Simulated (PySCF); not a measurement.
# BPb (quartet): the SCF solver's settings, part 2 of 2

PySCF 2.14.0; each run moves one setting of the base script, with the edits that it forces. The steps go on from the part before.

### Step 6. Second-order solver on

Variant 4 changes second-order solver: off → on.

Input file input.py:

```python
from pyscf import gto, scf

mol = gto.M(
    atom='B 0 0 0; Pb 0 0 1.989',
    basis='def2-svpd',
    ecp={'Pb': 'def2-svpd'},
    charge=0,
    spin=3,
    verbose=4,
)
mf = scf.UHF(mol)
mf = mf.newton()
mf.kernel()
mf.mulliken_pop()
mf.dip_moment()
print('orbital energies (hartree):', [e[max(0, n-3):n+3].round(4) for e, n in zip(mf.mo_energy, mol.nelec)])
```

Command:

```sh
> OMP_NUM_THREADS=1 python input.py
```

Standard output:

```text
PySCF version 2.14.0

[INPUT] verbose = 4
[INPUT] num. atoms = 2
[INPUT] num. electrons = 27
[INPUT] charge = 0
[INPUT] spin (= nelec alpha-beta = 2S) = 3
[INPUT] symmetry False subgroup None
[INPUT] Mole.unit = angstrom
[INPUT] Symbol           X                Y                Z      unit          X                Y                Z       unit  Magmom
[INPUT]  1 B      0.000000000000   0.000000000000   0.000000000000 AA    0.000000000000   0.000000000000   0.000000000000 Bohr   0.0
[INPUT]  2 Pb     0.000000000000   0.000000000000   1.989000000000 AA    0.000000000000   0.000000000000   3.758665261760 Bohr   0.0

nuclear repulsion = 29.2657079945701
number of shells = 20
number of NR pGTOs = 97
number of NR cGTOs = 52
basis = def2-svpd
ecp = {'Pb': 'def2-svpd'}

******** <class 'pyscf.soscf.newton_ah.SecondOrderUHF'> ********
method = SecondOrderUHF
initial guess = minao
damping factor = 0
level_shift factor = 0
DIIS = <class 'pyscf.scf.diis.CDIIS'>
diis_start_cycle = 1
diis_space = 8
diis_damp = 0
SCF conv_tol = 1e-09
SCF conv_tol_grad = None
SCF max_cycles = 50
direct_scf = True
direct_scf_tol = 1e-13
number electrons alpha = 15  beta = 12
******** <class 'pyscf.scf.uhf.UHF'> Newton solver flags ********
SCF tol = 1e-09
conv_tol_grad = None
max. SCF cycles = 50
direct_scf = True
direct_scf_tol = 1e-13
max_cycle_inner = 12
max_stepsize = 0.05
ah_start_tol = 1e+09
ah_level_shift = 0
ah_conv_tol = 1e-12
ah_lindep = 1e-14
ah_start_cycle = 1
ah_max_cycle = 40
ah_grad_trust_region = 2.5
kf_interval = 4
kf_trust_region = 5
canonicalization = True
Set conv_tol_grad to 3.16228e-05
[... the frontier-level lines of each cycle are left out ...]

Initial guess E= -215.7429515149  |g|= 0.994754
macro= 0  E= -216.329622596187  delta_E= -0.586671  |g|= 0.565016  3 KF 16 JK
macro= 1  E= -216.36140650495  delta_E= -0.0317839  |g|= 0.0104725  4 KF 14 JK
macro= 2  E= -216.361883328268  delta_E= -0.000476823  |g|= 0.000284677  3 KF 12 JK
macro= 3  E= -216.36188333906  delta_E= -1.07914e-08  |g|= 5.07423e-05  1 KF 6 JK
macro= 4  E= -216.36188333906  delta_E= -3.69482e-13  |g|= 7.6702e-06  1 KF 2 JK
Canonicalize SCF orbitals
macro X = 5  E=-216.36188333906  |g|= 7.6702e-06  total 13 KF 56 JK
converged SCF energy = -216.36188333906  <S^2> = 3.7563344  2S+1 = 4.0031659
 ** Mulliken pop       alpha | beta **
pop of  0 B 1s        0.99611 | 0.99576
pop of  0 B 2s        0.57563 | 0.41370
pop of  0 B 3s        0.26631 | 0.13749
pop of  0 B 4s       -0.01140 | 0.01482
pop of  0 B 2px       0.27047 | 0.00129
pop of  0 B 2py       0.27047 | 0.00129
pop of  0 B 2pz       0.47734 | 0.08334
pop of  0 B 3px       0.26246 | -0.00008
pop of  0 B 3py       0.26246 | -0.00008
pop of  0 B 3pz       0.19561 | -0.01138
pop of  0 B 3dxy      0.00006 | 0.00002
pop of  0 B 3dyz      0.00411 | 0.00088
pop of  0 B 3dz^2     0.00428 | 0.00446
pop of  0 B 3dxz      0.00411 | 0.00088
pop of  0 B 3dx2-y2    0.00006 | 0.00002
pop of  0 B 4dxy      0.00019 | -0.00000
pop of  0 B 4dyz      0.01212 | -0.00011
pop of  0 B 4dz^2     0.00022 | -0.00274
pop of  0 B 4dxz      0.01212 | -0.00011
pop of  0 B 4dx2-y2    0.00019 | -0.00000
pop of  1 Pb 5s        1.49508 | 1.49590
pop of  1 Pb 6s       -0.47345 | -0.47284
pop of  1 Pb 7s        0.55001 | 0.61273
pop of  1 Pb 8s        0.37178 | 0.32095
pop of  1 Pb 9s        0.01434 | -0.00159
pop of  1 Pb 5px       0.55593 | 0.56621
pop of  1 Pb 5py       0.55593 | 0.56621
pop of  1 Pb 5pz       0.54683 | 0.55321
pop of  1 Pb 6px       0.44424 | 0.43005
pop of  1 Pb 6py       0.44424 | 0.43005
pop of  1 Pb 6pz       0.45774 | 0.44882
pop of  1 Pb 7px       0.23404 | 0.00385
pop of  1 Pb 7py       0.23404 | 0.00385
pop of  1 Pb 7pz       0.37519 | 0.27491
pop of  1 Pb 8px       0.19495 | -0.00006
pop of  1 Pb 8py       0.19495 | -0.00006
pop of  1 Pb 8pz       0.16078 | 0.13320
pop of  1 Pb 5dxy      0.97062 | 0.97825
pop of  1 Pb 5dyz      0.96917 | 0.97359
pop of  1 Pb 5dz^2     0.95989 | 0.96808
pop of  1 Pb 5dxz      0.96917 | 0.97359
pop of  1 Pb 5dx2-y2    0.97062 | 0.97825
pop of  1 Pb 6dxy      0.02933 | 0.02179
pop of  1 Pb 6dyz      0.04940 | 0.02441
pop of  1 Pb 6dz^2     0.03522 | 0.03126
pop of  1 Pb 6dxz      0.04940 | 0.02441
pop of  1 Pb 6dx2-y2    0.02933 | 0.02179
pop of  1 Pb 7dxy     -0.00020 | -0.00006
pop of  1 Pb 7dyz      0.00312 | -0.00002
pop of  1 Pb 7dz^2     0.00248 | -0.00011
pop of  1 Pb 7dxz      0.00312 | -0.00002
pop of  1 Pb 7dx2-y2   -0.00020 | -0.00006
In total            15.00000 | 12.00000
 ** Mulliken atomic charges   ( Nelec_alpha | Nelec_beta ) **
charge of  0B =     -0.24238  (     3.60293      1.63944 )
charge of  1Pb =      0.24238  (    11.39707     10.36056 )
Dipole moment(X, Y, Z, Debye): -0.00000, -0.00000,  1.14134
orbital energies (hartree): [array([-0.3143, -0.3064, -0.3064,  0.0407,  0.0407,  0.0681]), array([-1.076 , -0.6202, -0.3418,  0.008 ,  0.008 ,  0.0419])]
```

Wall time 1.4 s (1 thread of Arm Neoverse V1, shared host).

This run: E(SCF) = -216.361883 Eh (no change), 5 macro-iterations, ⟨S²⟩ = 3.756, μ = 1.14 D.

### Step 7. DIIS space 12

Variant 5 changes DIIS space: default → 12.

Input file input.py:

```python
from pyscf import gto, scf

mol = gto.M(
    atom='B 0 0 0; Pb 0 0 1.989',
    basis='def2-svpd',
    ecp={'Pb': 'def2-svpd'},
    charge=0,
    spin=3,
    verbose=4,
)
mf = scf.UHF(mol)
mf.diis_space = 12
mf.kernel()
mf.mulliken_pop()
mf.dip_moment()
print('orbital energies (hartree):', [e[max(0, n-3):n+3].round(4) for e, n in zip(mf.mo_energy, mol.nelec)])
```

Command:

```sh
> OMP_NUM_THREADS=1 python input.py
```

Standard output:

```text
PySCF version 2.14.0

[INPUT] verbose = 4
[INPUT] num. atoms = 2
[INPUT] num. electrons = 27
[INPUT] charge = 0
[INPUT] spin (= nelec alpha-beta = 2S) = 3
[INPUT] symmetry False subgroup None
[INPUT] Mole.unit = angstrom
[INPUT] Symbol           X                Y                Z      unit          X                Y                Z       unit  Magmom
[INPUT]  1 B      0.000000000000   0.000000000000   0.000000000000 AA    0.000000000000   0.000000000000   0.000000000000 Bohr   0.0
[INPUT]  2 Pb     0.000000000000   0.000000000000   1.989000000000 AA    0.000000000000   0.000000000000   3.758665261760 Bohr   0.0

nuclear repulsion = 29.2657079945701
number of shells = 20
number of NR pGTOs = 97
number of NR cGTOs = 52
basis = def2-svpd
ecp = {'Pb': 'def2-svpd'}

******** <class 'pyscf.scf.uhf.UHF'> ********
method = UHF
initial guess = minao
damping factor = 0
level_shift factor = 0
DIIS = <class 'pyscf.scf.diis.CDIIS'>
diis_start_cycle = 1
diis_space = 12
diis_damp = 0
SCF conv_tol = 1e-09
SCF conv_tol_grad = None
SCF max_cycles = 50
direct_scf = True
direct_scf_tol = 1e-13
number electrons alpha = 15  beta = 12
Set gradient conv threshold to 3.16228e-05
init E= -191.947496762266
[... the frontier-level lines of each cycle are left out ...]

cycle= 1 E= -215.7429515149  delta_E= -23.8  |g|= 0.995  |ddm|= 9.34
cycle= 2 E= -216.120916913149  delta_E= -0.378  |g|= 0.631  |ddm|= 3.73
cycle= 3 E= -216.344168868565  delta_E= -0.223  |g|= 0.0815  |ddm|= 1.06
cycle= 4 E= -216.353854620761  delta_E= -0.00969  |g|= 0.0358  |ddm|= 0.253
cycle= 5 E= -216.356703849304  delta_E= -0.00285  |g|= 0.0209  |ddm|= 0.108
cycle= 6 E= -216.359149472705  delta_E= -0.00245  |g|= 0.0148  |ddm|= 0.124
cycle= 7 E= -216.361167318607  delta_E= -0.00202  |g|= 0.0081  |ddm|= 0.146
cycle= 8 E= -216.361832522833  delta_E= -0.000665  |g|= 0.00354  |ddm|= 0.111
cycle= 9 E= -216.361860715144  delta_E= -2.82e-05  |g|= 0.00173  |ddm|= 0.0249
cycle= 10 E= -216.361881273363  delta_E= -2.06e-05  |g|= 0.000987  |ddm|= 0.0253
cycle= 11 E= -216.361883227965  delta_E= -1.95e-06  |g|= 0.000146  |ddm|= 0.0065
cycle= 12 E= -216.361883337579  delta_E= -1.1e-07  |g|= 2.34e-05  |ddm|= 0.00175
cycle= 13 E= -216.361883338914  delta_E= -1.33e-09  |g|= 6.95e-06  |ddm|= 0.000175
cycle= 14 E= -216.361883339098  delta_E= -1.84e-10  |g|= 1.17e-06  |ddm|= 6.66e-05
Extra cycle  E= -216.361883339101  delta_E= -2.84e-12  |g|= 5.95e-07  |ddm|= 5.33e-06
converged SCF energy = -216.361883339101  <S^2> = 3.7563341  2S+1 = 4.0031658
 ** Mulliken pop       alpha | beta **
pop of  0 B 1s        0.99611 | 0.99576
pop of  0 B 2s        0.57563 | 0.41370
pop of  0 B 3s        0.26630 | 0.13748
pop of  0 B 4s       -0.01140 | 0.01482
pop of  0 B 2px       0.27047 | 0.00129
pop of  0 B 2py       0.27047 | 0.00129
pop of  0 B 2pz       0.47735 | 0.08334
pop of  0 B 3px       0.26246 | -0.00008
pop of  0 B 3py       0.26246 | -0.00008
pop of  0 B 3pz       0.19561 | -0.01138
pop of  0 B 3dxy      0.00006 | 0.00002
pop of  0 B 3dyz      0.00411 | 0.00088
pop of  0 B 3dz^2     0.00428 | 0.00446
pop of  0 B 3dxz      0.00411 | 0.00088
pop of  0 B 3dx2-y2    0.00006 | 0.00002
pop of  0 B 4dxy      0.00019 | -0.00000
pop of  0 B 4dyz      0.01212 | -0.00011
pop of  0 B 4dz^2     0.00022 | -0.00274
pop of  0 B 4dxz      0.01212 | -0.00011
pop of  0 B 4dx2-y2    0.00019 | -0.00000
pop of  1 Pb 5s        1.49508 | 1.49590
pop of  1 Pb 6s       -0.47345 | -0.47284
pop of  1 Pb 7s        0.55001 | 0.61273
pop of  1 Pb 8s        0.37178 | 0.32096
pop of  1 Pb 9s        0.01434 | -0.00159
pop of  1 Pb 5px       0.55593 | 0.56621
pop of  1 Pb 5py       0.55593 | 0.56621
pop of  1 Pb 5pz       0.54683 | 0.55321
pop of  1 Pb 6px       0.44424 | 0.43005
pop of  1 Pb 6py       0.44424 | 0.43005
pop of  1 Pb 6pz       0.45774 | 0.44882
pop of  1 Pb 7px       0.23404 | 0.00385
pop of  1 Pb 7py       0.23404 | 0.00385
pop of  1 Pb 7pz       0.37519 | 0.27491
pop of  1 Pb 8px       0.19495 | -0.00006
pop of  1 Pb 8py       0.19495 | -0.00006
pop of  1 Pb 8pz       0.16078 | 0.13321
pop of  1 Pb 5dxy      0.97062 | 0.97825
pop of  1 Pb 5dyz      0.96917 | 0.97359
pop of  1 Pb 5dz^2     0.95989 | 0.96808
pop of  1 Pb 5dxz      0.96917 | 0.97359
pop of  1 Pb 5dx2-y2    0.97062 | 0.97825
pop of  1 Pb 6dxy      0.02933 | 0.02179
pop of  1 Pb 6dyz      0.04940 | 0.02441
pop of  1 Pb 6dz^2     0.03522 | 0.03127
pop of  1 Pb 6dxz      0.04940 | 0.02441
pop of  1 Pb 6dx2-y2    0.02933 | 0.02179
pop of  1 Pb 7dxy     -0.00020 | -0.00006
pop of  1 Pb 7dyz      0.00312 | -0.00002
pop of  1 Pb 7dz^2     0.00248 | -0.00011
pop of  1 Pb 7dxz      0.00312 | -0.00002
pop of  1 Pb 7dx2-y2   -0.00020 | -0.00006
In total            15.00000 | 12.00000
 ** Mulliken atomic charges   ( Nelec_alpha | Nelec_beta ) **
charge of  0B =     -0.24236  (     3.60292      1.63944 )
charge of  1Pb =      0.24236  (    11.39708     10.36056 )
Dipole moment(X, Y, Z, Debye): -0.00000, -0.00000,  1.14125
orbital energies (hartree): [array([-0.3143, -0.3064, -0.3064,  0.0407,  0.0407,  0.0681]), array([-1.076 , -0.6202, -0.3418,  0.008 ,  0.008 ,  0.0419])]
```

It took 0.92 s on 1 thread of Arm Neoverse V1, shared host.

Outcome: E(SCF) = -216.361883 Eh (no change), 14 cycles, ⟨S²⟩ = 3.756, μ = 1.14 D.

### Step 8. Side by side

The summary covers parts 1 to 2.

```csv
run,E(SCF) (hartree),from base (eV),cycles,"gap, α spin (eV)",SCF dipole (D)
base,-216.361883,0,14,9.45,1.14
smearing width 0.05 hartree,-216.119266,not comparable,20,n/a,1.12
DIIS space 4,-216.361883,0.0000,15,9.45,1.14
initial guess sap,-216.361883,0.0000,17,9.45,1.14
second-order solver on,-216.361883,0.0000,5 macro,9.45,1.14
DIIS space 12,-216.361883,0.0000,14,9.45,1.14
```

Wall time on 1 thread of Arm Neoverse V1, shared host, start-up included: base 0.97 s; smearing width 0.05 hartree 1 s; DIIS space 4 0.92 s; initial guess sap 0.97 s; second-order solver on 1.4 s; DIIS space 12 0.92 s.

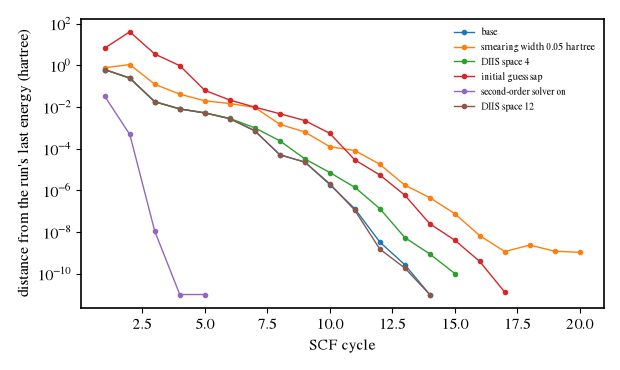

Convergence of the SCF energy, run by run.

**Reading.** The SCF energy stays the same, to the digits that matter, with DIIS space 4 or initial guess sap or second-order solver on or DIIS space 12. The base needs 14 cycles and the run with initial guess sap needs 17.
